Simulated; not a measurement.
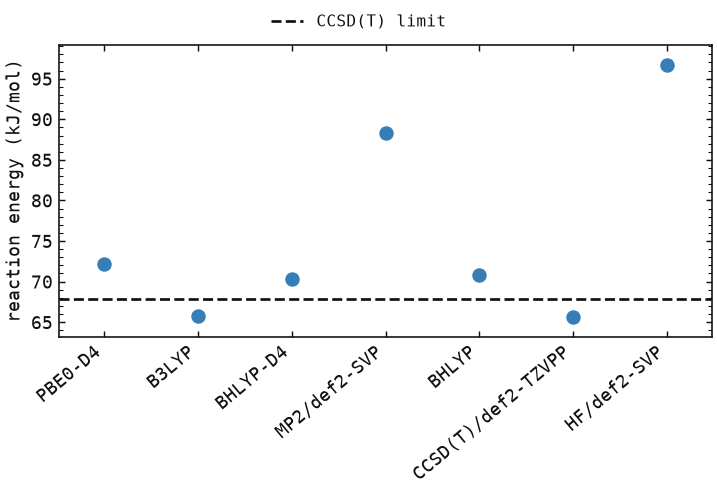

Electronic reaction energy of CH₄BrFSi (FC[SiH2]Br) + C₂H₆FN (CC(N)F) → CH₆FNSi (N[SiH2]CF) + C₂H₄BrF (CC(F)Br) (SMILES in brackets) at several levels (functionals in def2-TZVPP unless a basis is named), isolated molecules at PBE0-D4 triple-zeta geometries, minima by their frequencies, no zero-point or thermal terms. The line is frozen-core CCSD(T) at the basis limit (MP2 extrapolated from triple and quadruple zeta, plus CCSD(T) less MP2 in a smaller set). No dispersion term is added to B3LYP and BHLYP. The distance of MP2/def2-SVP, CCSD(T)/def2-TZVPP and HF/def2-SVP to the limit includes basis error.

What range do the values span, the line included?

Answer. From 65.7 kJ/mol (CCSD(T)/def2-TZVPP) to 96.7 kJ/mol (HF/def2-SVP).

What do zero-point energy and temperature add?

Answer. Zero-point change −6.7 kJ/mol; at 298.15 K and 1 bar the CCSD(T) limit plus thermal terms gives an enthalpy of reaction of 62.4 and a free energy of 59.6 kJ/mol (harmonic PBE0-D4 modes, ideal gas).

Caveats: no scalar relativity up to krypton; outer-core shells are correlated without core-valence functions, which makes the correlated values less sure; one conformer of each flexible molecule.
